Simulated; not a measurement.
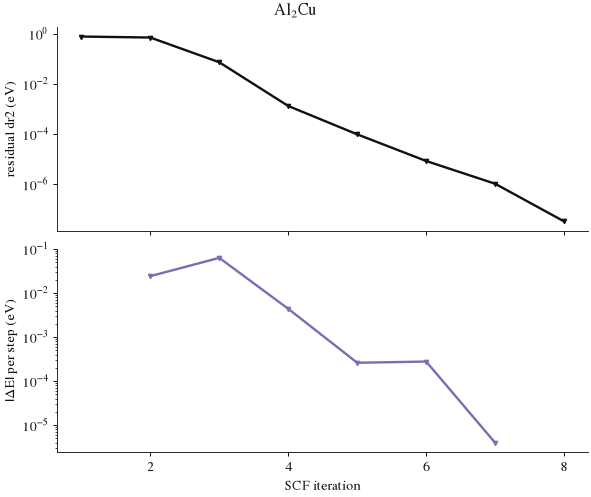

The plot shows the SCF iterations of a calculation: density residual dr2, step-to-step change of the Harris–Foulkes energy. Energy differences below 3 × 10⁻⁶ eV aren't drawn. The starting density is a sum of atomic densities corrected by a trained network.

Al2Cu (6 atoms in the cell), run with an electronic-structure code.

```
crystal:
  lattice:
    - [2.23613529, 0.0, 0.0]
    - [-1.11806764, 1.93654996, 0.0]
    - [0.0, 0.0, 10.43971526]
  atoms:
    - { symbol: Al, position: [0.3333333333, 0.6666666667, 0.0] }
    - { symbol: Al, position: [0.6666666667, 0.3333333333, 0.8147635269] }
    - { symbol: Al, position: [0.6666666667, 0.3333333333, 0.1852364731] }
    - { symbol: Al, position: [0.6666666667, 0.3333333333, 0.5] }
    - { symbol: Cu, position: [0.3333333333, 0.6666666667, 0.6554556434] }
    - { symbol: Cu, position: [0.3333333333, 0.6666666667, 0.3445443566] }
basis:
  ecutwfc: 420
kpoints:
  mp_grid: { grid: [18, 18, 4] }
hamiltonian:
  xc: pbe
scf:
  occupations: { method: gaussian, width: 0.1 }
  max_iter: 50
output:
  forces: true
  eigenvalues: true
  stress: true
```

Run as:
```bash
dft run input.yaml --threads 1 --pin off --max-ram 2560MiB --backend cpu --events-out ev --progress --plain --runs-dir out
```

Did the calculation converge?

Answer. It converged, after 8 iterations. The residual falls at every step.

Is anything amiss with this input?

Answer. The input holds a fault (a lattice far too small). The SCF closed all the same, which doesn't make the results meaningful for the real system.

Run time: the run behind this (6 atoms in its input) took 11 s of wall time on one thread of Intel Xeon Platinum 8488C (Sapphire Rapids), with a peak memory of 0.43 GiB. The host was shared with other jobs. The program was a development build.
